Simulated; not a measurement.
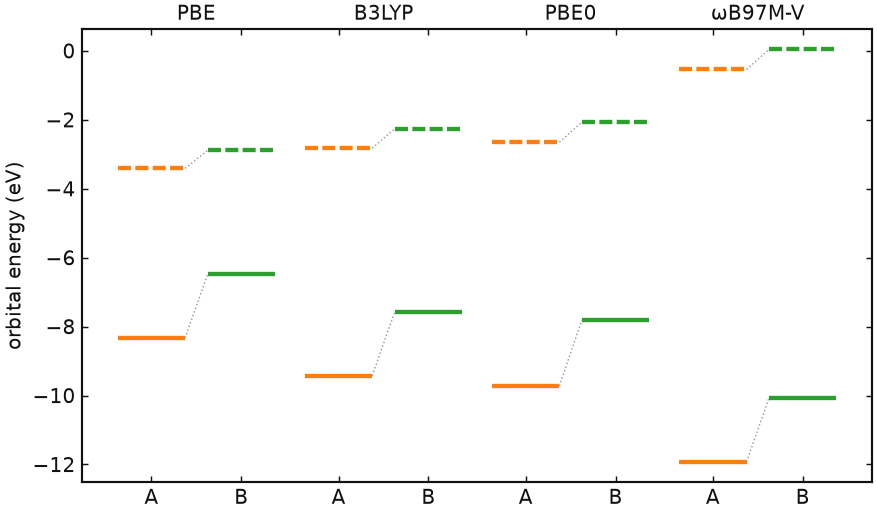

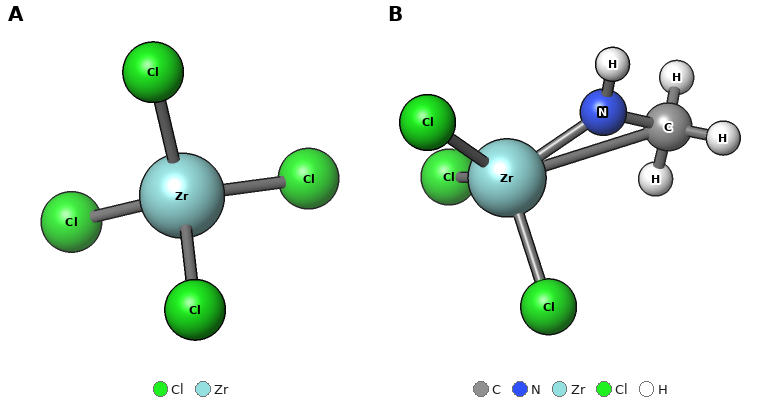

One change: A, ZrCl₄ (SMILES [Cl][Zr]([Cl])([Cl])[Cl]), becomes B, CH₄Cl₃NZr (SMILES C[NH][Zr]([Cl])([Cl])[Cl]). Cl on Zr is replaced by CH₄N (bound through N). HOMO (solid) and LUMO (dashed) computed in def2-TZVPP at PBE0-D4/def2-TZVP geometries, both minima by their frequencies, gas phase. Empty levels above zero depend strongly on the basis.

Question: What does the change do to HOMO and LUMO?

Answer: PBE: the HOMO rises by 1.84 eV, the LUMO rises by 0.52 eV, and the separation goes from 4.92 to 3.60 eV. B3LYP: the HOMO rises by 1.85 eV, the LUMO rises by 0.57 eV, and the separation goes from 6.60 to 5.31 eV. PBE0: the HOMO rises by 1.92 eV, the LUMO rises by 0.59 eV, and the separation goes from 7.07 to 5.74 eV. ωB97M-V: the HOMO rises by 1.86 eV, the LUMO rises by 0.58 eV, and the separation goes from 11.38 to 10.11 eV.

Question: Do the functionals agree on the effect?

Answer: They agree on the direction for both levels; the HOMO shift lies between 1.84 and 1.92 eV and the LUMO shift between 0.52 and 0.59 eV, while the separations themselves differ by up to 6.5 eV between functionals.

Known limits of this run: core potentials past krypton.
